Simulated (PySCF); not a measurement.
Input

```
{"job": {"kind": "epr", "basis": "pcH-1"}, "charge": 0, "multiplicity": 2}
B     -0.245917     0.904655    -2.103883
C      0.372867     0.790823    -0.697062
Si     1.393534    -0.883793    -0.772581
N      2.083870    -1.316607     0.744433
C     -0.519950     0.603251     0.479494
C     -0.333068     1.232443     1.644719
C     -1.582113    -0.325207     0.344408
C     -2.471842    -1.124795     0.242458
H     -1.307765     0.468350    -2.330951
H      0.378502     1.397489    -2.963702
H      1.102451     1.572428    -0.469023
H      0.569086    -2.025062    -1.163517
H      1.502255    -1.710439     1.471080
H      2.827410    -0.774084     1.151984
H     -0.988967     1.077931     2.484950
H      0.469247     1.939359     1.777659
H     -3.256599    -1.814710     0.149623
```

Run with:

```sh
OMP_NUM_THREADS=1 python probes_run.py task.json out
```

Geometry: GFN2-xTB.

Method: UKS B3LYP, pcH-1 on B C H N Si, non-relativistic, mean-field spin-orbit, GIAO (PySCF 2.14.0, density-fitted response routines).

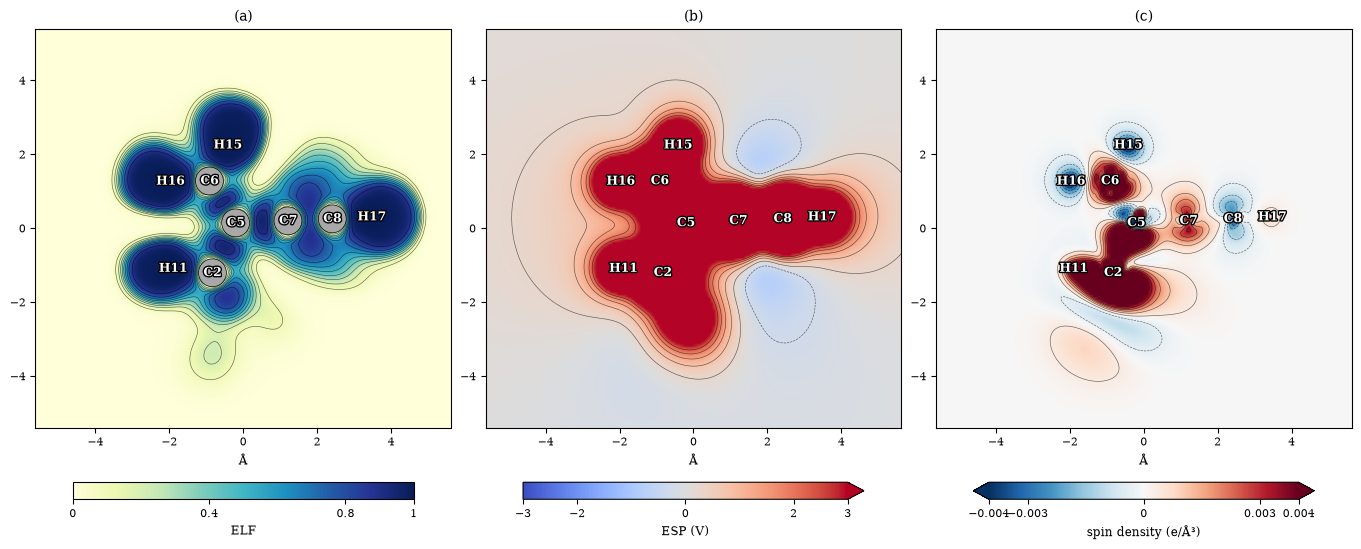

C$_{5}$H$_{9}$BNSi (doublet). (a) electron localisation function; (b) molecular electrostatic potential; (c) spin density (α minus β) on the plane of atoms H15, C6 and H16. Grey discs cover the atomic cores in the ELF map.

What do the fields say about this system?

The plane passes through C and H nuclei. C–C (1.20 Å): the ELF peaks at about 0.85 between the atoms; a multiple bond. C–C (1.34 Å): the ELF peaks at about 0.95 between the atoms (a multiple bond). C–H (1.05 Å): the ELF climbs to about 1 towards the hydrogen, as it does in any bond to H; a covalent bond by its length. The unpaired spin (1 electron) lies mostly on Si3 (about 0.7), in electrons by Hirshfeld's partition. Outside the dense part of the molecule the potential is most negative (−0.8 V) near C8.

Time and hardware: the PySCF run behind this (17 atoms in its input) took 2.2 min of wall time on one thread of Arm Neoverse V1, with a peak memory of 0.98 GiB. The host was shared with other jobs.
